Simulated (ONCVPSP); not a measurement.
Zr: pseudopotential generation

System: zirconium (Zr, Z = 40), core [Ar] 3d10 4s2, reference valence 4p6 4d2 5s1 5p1, valence charge 10.
Method: ONCV potential, LDA (Perdew-Zunger), scalar-relativistic, made with ONCVPSP 4.0.1.

### Input
```
# ATOM AND REFERENCE CONFIGURATION
# atsym  z   nc   nv     iexc    psfile
  Zr 40.00    7    4        3      upf
#
#   n    l    f
    1    0    2.00
    2    0    2.00
    2    1    6.00
    3    0    2.00
    3    1    6.00
    3    2   10.00
    4    0    2.00
    4    1    6.00
    4    2    2.00
    5    0    1.00
    5    1    1.00
#
# PSEUDOPOTENTIAL AND OPTIMIZATION
# lmax
    2
#
#   l,   rc,      ep,       ncon, nbas, qcut
    0    2.30    0.00    4    8    2.90
    1    2.30    0.00    3    8    6.40
    2    2.70    0.00    5    9    5.70
#
# LOCAL POTENTIAL
# lloc, lpopt,  rc(5),   dvloc0
    0    5    2.30    0.00
#
# VANDERBILT-KLEINMAN-BYLANDER PROJECTORs
# l, nproj, debl
    0    0    2.70
    1    2    3.50
    2    2    2.70
#
# MODEL CORE CHARGE
# icmod, fcfact, rcfact
    2    0.55    0.65
#
# LOG DERIVATIVE ANALYSIS
# epsh1, epsh2, depsh
   -3.00    5.00    0.02
#
# OUTPUT GRID
# rlmax, drl
    6.00    0.01
#
# TEST CONFIGURATIONS
# ncnf
    4
# nvcnf
#   n    l    f
    4
    4    1    6.00
    4    2    2.00
    5    0    2.00
    5    1    0.00
#
    4
    4    1    6.00
    4    2    2.00
    5    0    1.00
    5    1    0.00
#
    4
    4    1    6.00
    4    2    2.00
    5    0    0.00
    5    1    0.00
#
    4
    4    1    6.00
    4    2    2.00
    5    0    1.50
    5    1    0.00
#
```

Hardware: 1 CPU thread, shared host.

Command:
```bash
oncvpsp.x < Zr.dat > Zr.out
```

### Log (extracts)
```
ONCVPSP  (Optimized Norm-Conservinng Vanderbilt PSeudopotential)
scalar-relativistic version 4.0.1

#   n    l    f        energy (Ha)
    1    0    2.00    -6.5415238E+02
    2    0    2.00    -9.0698907E+01
    2    1    6.00    -8.0951297E+01
    3    0    2.00    -1.4879248E+01
    3    1    6.00    -1.1704159E+01
    3    2   10.00    -6.4748997E+00
    4    0    2.00    -2.0488713E+00
    4    1    6.00    -1.2396582E+00
    4    2    2.00    -1.7645406E-01
    5    0    1.00    -1.9619291E-01
    5    1    1.00    -7.8679397E-02

Reference configufation results
  iterations    26
  all-electron total energy (Ha)   -3.59448198D+03

Begin loop to  construct optimized pseudo wave functions
and semi-local pseudopoentials for all angular momenta

Calculating optimized projector #   1

 for l=   0

    Fraction of norm inside rc  0.125831
    Optimizing pswf for qcut=   2.91 a_B^-1,  ecut=   4.22 Ha

optimize: ERROR ps0norm > uunorm, code will stop
```

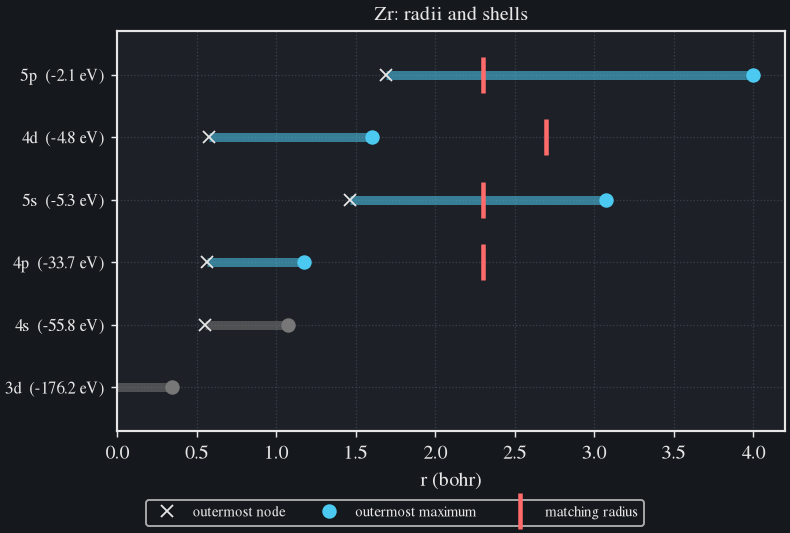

**Figure 1.** Outer shells of the all-electron reference atom: each bar runs from the outermost node (or the nucleus) to the outermost maximum of u(r); the tick is the radius chosen for the pseudo-wave. Shells without a tick have no pseudo-wave of their own. Levels, nodes and maxima are from ld1.x, scalar-relativistic.

- Radii against the shells: 4p: 2.30 bohr, outside the maximum; 5s: 2.30 bohr, between node and maximum; 4d: 2.70 bohr, outside the maximum; 5p: 2.30 bohr, between node and maximum.

### Outcome

- outcome: ended with an error

### Diagnosis

The generator stopped with the message “optimize: ERROR ps0norm > uunorm, code will stop”. In words: the continuity conditions at rc already need more norm inside rc than the all-electron wave has, so norm conservation cannot be met. It was at work on the s channel when it stopped.

The ONCVPSP run behind this lasted 0.3 s of wall time on one thread (processor not recorded).
